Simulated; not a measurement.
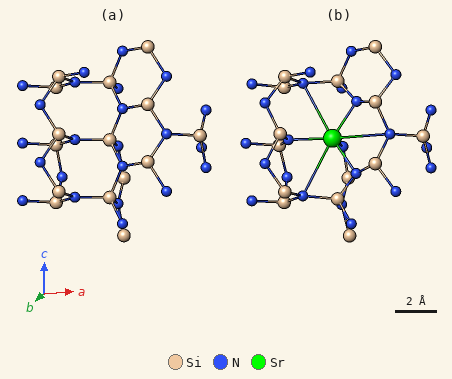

Left: perfect Si$_{3}$N$_{4}$. Right: the same region with one point defect, after relaxing the atoms in a supercell of 42 sites. The picture is a ball-and-stick view of the atoms within 5.4 Å of one point, in a slice 5.0 Å thick across the line of sight, seen from a free direction.

Theory: DFT, PBEsol, PAW, plane waves. (plane-wave cutoff 420 eV; k-point mesh 1 × 1 × 1; mesh shifted by (0.25, 0.25, 0.25); collinear spin) Fermi-Dirac smearing of 0.01 eV. The axes drawn are those of the host's conventional cell.

> Which defect is it?

A silicon atom is replaced by strontium.

The charge state of the cell is 0.

> How does the lattice respond?

In the host the Si atom has 4 N at 1.74 Å; the Sr atom ends with 4 N at 2.19 to 2.27 Å. Of the host's atoms, a nitrogen atom moves furthest from its site, by 0.63 Å. The Sr atom itself moves 0.42 Å from where it was put. The cell's net moment is 2.00 μB.

Limits of the set-up: the periodic images lie only 7.6 Å apart, so the values are limited by the cell's size.

The PBEsol relaxation behind this (42 atoms in its input) took 35 s of wall time on 7 threads of Arm Neoverse V2. Command: `dft run in.yaml --threads 7 --pin off --max-ram 13300MiB --runs-dir r --events-out ev --progress --plain`. The machine was shared, and the program was a development build.
